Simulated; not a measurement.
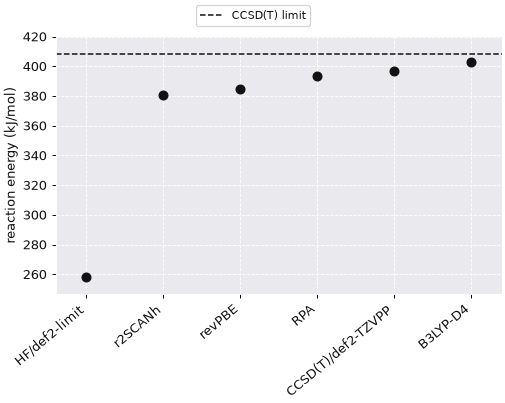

Electronic reaction energy of CH₄F₃NTi (C[NH][Ti]([F])([F])[F]) → CH₂ ([CH2]) [triplet] + TiNH₂F₃ ([NH2][Ti]([F])([F])[F]) (SMILES in brackets) at several levels (functionals in def2-TZVPP unless a basis is named), isolated molecules at PBE0-D4 triple-zeta geometries, minima by their frequencies, no zero-point or thermal terms. The line is frozen-core CCSD(T) at the basis limit (MP2 extrapolated from triple and quadruple zeta, plus CCSD(T) less MP2 in a smaller set). RPA holds a correlation term that converges slowly with the basis, so part of the distance to the limit is basis error. No dispersion term is added to r2SCANh and revPBE. The distance of CCSD(T)/def2-TZVPP to the limit includes basis error. The limit lies 11.0 kJ/mol from CCSD(T)/def2-TZVPP, so the line itself is uncertain by a part of that.

Which level comes closest to the line (CCSD(T) limit), and which misses most?

Answer. Closest B3LYP-D4 (402.7 kJ/mol), against 408.2 kJ/mol; farthest HF/def2-limit (258.4 kJ/mol).

Give the values.

Answer.
| level | kJ/mol | less CCSD(T) limit |
| --- | --- | --- |
| HF/def2-limit | 258.4 | −149.8 |
| r2SCANh | 380.9 | −27.2 |
| revPBE | 385.0 | −23.2 |
| RPA | 393.2 | −14.9 |
| CCSD(T)/def2-TZVPP | 397.1 | −11.0 |
| B3LYP-D4 | 402.7 | −5.4 |
| CCSD(T) limit | 408.2 | 0.0 |

Caveats: no scalar relativity up to krypton; outer-core shells are correlated without core-valence functions, which makes the correlated values less sure; other spin states of the triplet species weren't compared here.
